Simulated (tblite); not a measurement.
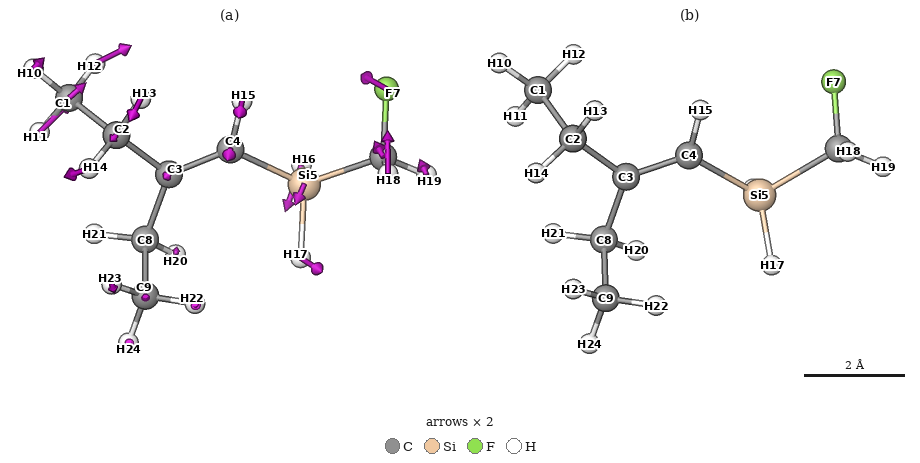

The structure of C₇H₁₅FSi before (left) and after (right) a relaxation, at one scale. The purple arrows give the displacements, 2 times their true length.

The picture is a ball-and-stick view, seen face on.

The calculation used tblite, GFN2-xTB geometry optimisation, gas phase. 

> Describe what moved and what it gained.

The largest move after the best rigid fit is that of the F atom, 0.53 Å. Largest moves by element: F 0.53 Å, H 0.51 Å, Si 0.26 Å, C 0.24 Å. Among the contacts that change: C–Si 1.839 → 1.918 Å, C–Si 1.838 → 1.873 Å, C–C 1.508 → 1.531 Å, C–H 1.114 → 1.092 Å. Bond angles that change, for instance: C–Si–C 113.4° → 106.5°, Si–C–H 110.7° → 116.3°, C–Si–H 109.1° → 114.4°. Among other motions, groups turn about C–Si by about 20°. Over 150 geometry steps the energy falls by 0.251 eV. Cost: 2.3 s on 1 thread of Arm Neoverse N1, with other jobs on the host.
